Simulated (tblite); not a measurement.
# Molecular dynamics of C6H9Al

The run: molecular dynamics of C6H9Al, SMILES C#C[C@H]1C[CH2][AlH][CH2]1. Method and program: GFN2-xTB Langevin dynamics, gas phase (tblite 0.8.0).

It belongs to a series of runs on one base structure; here: H on C replaced by ethynyl.

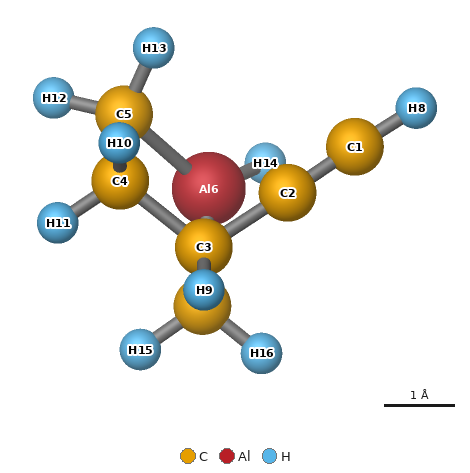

The structure as given in the input (ball-and-stick view, seen at a tilt; atoms are numbered from 1 in the order of the input). Sticks mark near contacts. Bond lengths as drawn: Al–C 2.00 Å, Al–H 1.54 Å, C–C 1.20 to 1.55 Å and C–H 1.05 to 1.10 Å.

### Results in brief

```tsv
quantity	value
outcome	finished
mean temperature over the second half	502 K
trajectory	41 frames kept, 1000 fs
hardware	1 CPU thread, shared host
wall time	13 s
peak memory	0.18 GiB
```

### Input file
```
{"job": {"kind": "md", "xc": "GFN2-xTB", "basis": "xTB", "temperature": 600, "steps": 2000, "every": 50}, "charge": 0, "multiplicity": 1}
C      2.036539    -0.407362     1.246457
C      1.420960    -0.298095     0.217947
C      0.552499    -0.030476    -0.909283
C     -0.702101    -0.923557    -0.778693
C     -1.374793    -0.717686     0.599528
Al    -0.577241     1.066847     1.044651
C      0.150083     1.465032    -0.776837
H      2.676165    -0.587825     2.060686
H      1.072454    -0.248467    -1.848754
H     -0.420922    -1.968772    -0.936278
H     -1.389464    -0.641688    -1.578079
H     -2.457980    -0.839118     0.498074
H     -1.060425    -1.522448     1.278326
H     -0.471138     1.843814     2.365257
H     -0.507914     1.730936    -1.612228
H      1.045679     2.087808    -0.882184
```

The first line tells a small driver script what to run in tblite; the rest is the geometry in Å.

Command:
```bash
OMP_NUM_THREADS=1 python <driver script> task.json out
```

### What the program printed
```
t/fs     T/K      E/eV
    0.0   487.9   -500.53493
   25.0   277.0   -499.88280
   50.0   407.5   -499.73038
   75.0   494.1   -499.72629
  100.0   474.4   -499.22556
  125.0   582.2   -499.40369
  150.0   699.2   -499.58691
  175.0   510.6   -499.27837
  200.0   661.5   -499.30385
  225.0   440.6   -499.59332
  250.0   481.1   -499.63477
  275.0   493.5   -499.64692
  300.0   601.9   -499.68601
  325.0   380.4   -499.38152
  350.0   451.8   -499.64669
  375.0   365.0   -499.83616
  400.0   332.4   -499.64454
  425.0   355.1   -499.51818
  450.0   462.4   -499.61222
  475.0   460.2   -499.36867
  500.0   535.7   -499.25274
  525.0   589.4   -499.27770
  550.0   807.3   -499.63029
  575.0   645.0   -499.70364
  600.0   334.8   -499.16196
  625.0   693.4   -499.46233
  650.0   420.3   -499.58039
  675.0   512.6   -499.70863
  700.0   541.5   -499.76547
  725.0   417.4   -499.72764
  750.0   358.2   -499.48608
  775.0   441.9   -499.87909
  800.0   382.3   -499.63833
  825.0   476.8   -499.73106
  850.0   479.9   -499.81876
  875.0   415.3   -499.94898
  900.0   500.7   -499.48626
  925.0   561.8   -499.46872
  950.0   471.8   -499.59747
  975.0   538.9   -499.73804
 1000.0   412.2   -499.52527
```

### Trajectory as extended XYZ (Å, eV, eV/Å), 6 of the 41 frames kept, from step=0 to step=40
```
16
Properties=species:S:1:pos:R:3:forces:R:3 step=0 time_fs=0.0 energy=-500.53493 temperature=487.9
C     2.0365   -0.4074    1.2465    0.0003  -0.0006   0.0029
C     1.4210   -0.2981    0.2179   -0.0014   0.0005  -0.0020
C     0.5525   -0.0305   -0.9093    0.0033   0.0032   0.0009
C    -0.7021   -0.9236   -0.7787    0.0021   0.0022  -0.0004
C    -1.3748   -0.7177    0.5995    0.0001   0.0024   0.0016
Al   -0.5772    1.0668    1.0447    0.0029  -0.0015  -0.0015
C     0.1501    1.4650   -0.7768    0.0011   0.0018  -0.0006
H     2.6762   -0.5878    2.0607   -0.0027  -0.0017  -0.0001
H     1.0725   -0.2485   -1.8488   -0.0004   0.0033   0.0000
H    -0.4209   -1.9688   -0.9363   -0.0011  -0.0015  -0.0002
H    -1.3895   -0.6417   -1.5781   -0.0020  -0.0008  -0.0003
H    -2.4580   -0.8391    0.4981   -0.0025  -0.0018   0.0002
H    -1.0604   -1.5224    1.2783    0.0030   0.0007   0.0006
H    -0.4711    1.8438    2.3653   -0.0002  -0.0002  -0.0015
H    -0.5079    1.7309   -1.6122    0.0006  -0.0029   0.0013
H     1.0457    2.0878   -0.8822   -0.0030  -0.0032  -0.0009
16
Properties=species:S:1:pos:R:3:forces:R:3 step=8 time_fs=200.0 energy=-499.30385 temperature=661.5
C     2.0056    0.0707    0.9869   -4.2647  -1.2208  -2.5461
C     1.0375   -0.2786    0.2908    2.9530   0.8348   1.8176
C    -0.0496   -0.6949   -0.5127   -0.5699   0.9865  -2.6314
C    -1.0139   -1.5811    0.2032    0.7352   0.0812   2.8255
C    -1.5480   -0.8636    1.5003    0.9088   0.0808   1.4601
Al   -0.9102    1.0287    1.0792   -0.5625  -2.6775  -2.2449
C    -0.8245    0.5789   -0.9780   -2.0849   0.2951   0.4439
H     2.9745    0.2824    1.1355    1.9939   0.5456   0.9016
H     0.2333   -1.0370   -1.5347    0.6659  -0.8788   0.9957
H    -0.5160   -2.4694    0.5639    0.2336  -0.5821  -0.2438
H    -1.7854   -1.8290   -0.4386   -1.5756  -0.5148  -1.1044
H    -2.6216   -0.9868    1.6398   -0.1289  -0.0211  -0.2903
H    -1.1377   -1.3227    2.5191   -0.3525   0.4637  -1.8923
H    -0.9094    2.3649    1.5243    0.1808   2.1000   1.0424
H    -1.7133    0.2325   -1.6551    0.9484   0.2866   1.4260
H    -0.3211    1.1866   -1.7129    0.9194   0.2208   0.0403
16
Properties=species:S:1:pos:R:3:forces:R:3 step=16 time_fs=400.0 energy=-499.64454 temperature=332.4
C     1.4563   -0.8231    1.7148   -1.2629  -0.0727  -1.0297
C     0.5753   -0.9454    0.9228   -0.2307   0.3079   0.4625
C    -0.6279   -1.1063    0.2040   -0.8192  -0.8897  -3.1525
C    -1.7713   -1.6506    1.0234   -1.9531   0.4127   0.0923
C    -2.1062   -0.5762    2.1491   -0.1094  -0.4208  -0.5214
Al   -2.1446    1.0775    0.8754   -1.1746   0.0019   2.2337
C    -1.1578    0.2516   -0.4853    1.2786  -1.5760  -1.5463
H     2.2277   -0.7844    2.3364    2.2179   0.1815   1.5966
H    -0.3666   -1.8962   -0.6281   -0.4999   1.1785   0.9228
H    -1.7008   -2.7244    1.3354    0.4020   0.9992   0.1479
H    -2.6800   -1.6404    0.2997    1.0568  -0.0649   0.9876
H    -2.9629   -0.9677    2.7033   -0.3125   0.2361  -0.0990
H    -1.3335   -0.5169    2.9340    0.2127  -0.1714  -0.4275
H    -2.8663    2.4735    0.9522    0.2121  -0.2933  -0.0070
H    -1.7654    0.0880   -1.4140    0.1145  -0.5548   0.5713
H    -0.2797    0.6750   -0.9231    0.8677   0.7258  -0.2315
16
Properties=species:S:1:pos:R:3:forces:R:3 step=24 time_fs=600.0 energy=-499.16196 temperature=334.8
C     1.2421   -1.3327    2.3111   -0.7952   0.0878  -1.0596
C     0.6590   -1.1609    1.2714   -0.6165   0.5159   0.9093
C    -0.2325   -1.1519    0.1476   -0.4063  -0.2140  -2.5616
C    -1.7232   -1.6809    0.5119    2.9637  -1.1156  -0.3579
C    -2.2802   -0.6323    1.4745    0.8845  -1.3943   0.7418
Al   -1.7965    1.0438    0.6041    0.8407   0.3751  -0.3808
C    -0.5984    0.1668   -0.7672    0.3878  -0.4796   3.0231
H     1.6433   -1.6583    3.1993    0.7077  -0.0100   0.7139
H     0.4292   -1.8101   -0.5584   -1.6379   0.4075   0.5556
H    -1.6404   -2.8341    0.7897   -0.4335   2.3420   0.0584
H    -2.2646   -1.5858   -0.3917   -0.5428  -0.4291  -1.0781
H    -3.2117   -1.0386    1.7806   -1.0582   0.0474   0.6968
H    -1.5512   -0.7354    2.3019   -0.5411   0.3794   0.4919
H    -1.6422    2.5499    1.1041   -0.2693  -0.4767  -0.1917
H    -0.8681   -0.1961   -1.7044   -0.7512  -0.7553  -1.5147
H     0.2817    0.7253   -0.9472    1.2676   0.7195  -0.0463
16
Properties=species:S:1:pos:R:3:forces:R:3 step=32 time_fs=800.0 energy=-499.63833 temperature=382.3
C     1.3284   -1.1177    2.9565   -1.6043  -0.6789  -2.5699
C     0.6970   -1.3243    1.9229    1.2395   1.0469   1.1718
C     0.1493   -1.1264    0.5738   -0.4027   0.8451   0.1621
C    -1.3293   -1.5455    0.4103   -0.1305   3.0304   1.7770
C    -2.1454   -0.8295    1.6432   -1.3349  -0.9139  -1.5040
Al   -1.1715    0.9545    1.6962    0.6488  -1.0307   0.1130
C     0.1640    0.4916    0.2636    0.6900  -1.4357   1.0750
H     1.8558   -1.2057    3.8475    0.1276  -0.0066   0.4361
H     0.7191   -1.7273   -0.1515    0.2325   0.3821   0.1240
H    -1.5506   -2.5740    0.4491    0.0432  -1.0982  -0.3314
H    -1.5222   -1.0212   -0.5356   -0.9042  -0.7978   0.1851
H    -3.2982   -1.0059    1.4399    1.8280   0.5357   0.1998
H    -1.9811   -1.4488    2.5435    0.1752   0.2270  -0.1925
H    -0.9843    2.1211    2.6826   -0.3163   0.0707   0.0008
H    -0.3402    0.7305   -0.6769    0.5356  -0.3786  -0.4322
H     1.2459    0.7547    0.2460   -0.8274   0.2024  -0.2147
16
Properties=species:S:1:pos:R:3:forces:R:3 step=40 time_fs=1000.0 energy=-499.52527 temperature=412.2
C     1.2377   -0.6127    3.0093    0.3221  -0.9429   1.5917
C     0.7650   -0.5732    1.9115   -0.0380   0.5151  -2.4924
C     0.5154   -0.2456    0.4703    1.3189  -0.0859   0.5840
C    -0.6718   -0.9895   -0.0015   -2.8583  -1.1567   0.1334
C    -1.9837   -0.8161    0.9007    2.4827   0.2890   2.4917
Al   -1.4436    0.9974    1.7057   -0.3085  -0.3058  -0.4334
C     0.0614    1.1888    0.3791    0.1241   1.4590   0.2642
H     1.5187   -1.0367    3.9553   -0.1653   0.6339  -0.5076
H     1.4057   -0.5488   -0.2078   -0.8774   0.5940   1.1975
H    -0.3887   -1.9784   -0.2351    0.1775  -1.9281   0.6419
H    -1.0721   -0.7338   -0.9717    0.3665   1.1285  -0.5156
H    -2.8386   -1.0178    0.3454   -1.3484  -0.4338  -0.8313
H    -2.0224   -1.4821    1.8682    0.2805   0.3845  -1.6019
H    -2.0602    1.9380    2.8410    0.3178  -0.3667  -0.3711
H    -0.2279    1.3342   -0.6506   -0.4501   0.1999  -0.5399
H     0.8161    1.9574    0.5045    0.6559   0.0158   0.3889
```

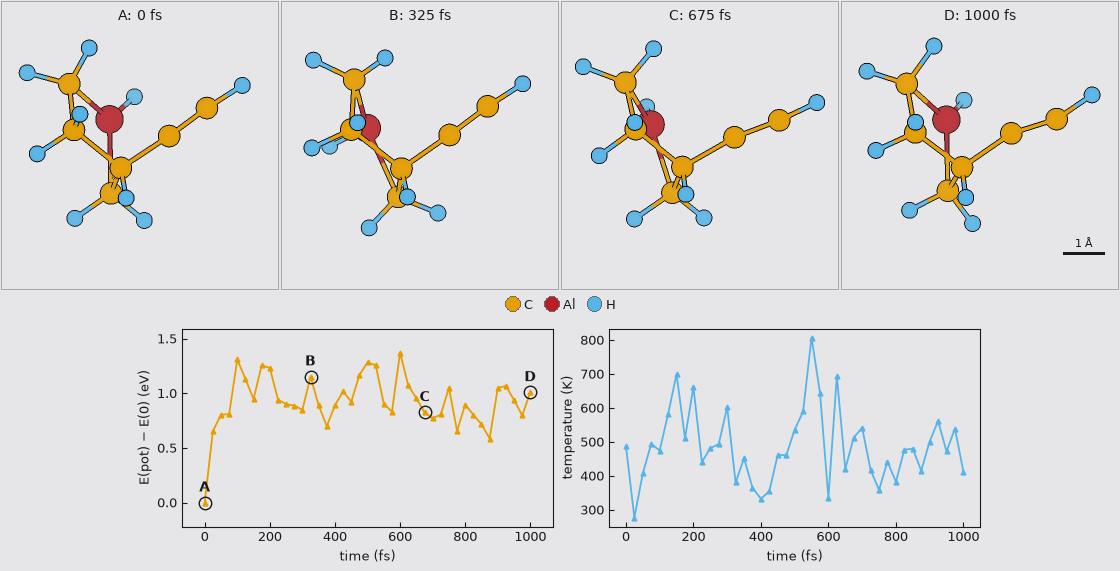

Frames of the molecular dynamics (ball-and-stick, seen at a tilt) above the curves, on which the letters mark them. The trajectory kept here has 41 frames over 1000 fs. The temperature starts at 488 K, ranges from 277 to 807 K and averages 502 K over the second half. The potential energy ends 1.010 eV above its first value. After an unweighted best fit of the last frame on the first, the root-mean-square displacement is 0.22 Å, and H8 has moved furthest (0.41 Å).

Hardware: one thread of Arm Neoverse V1. The machine was shared with other jobs.
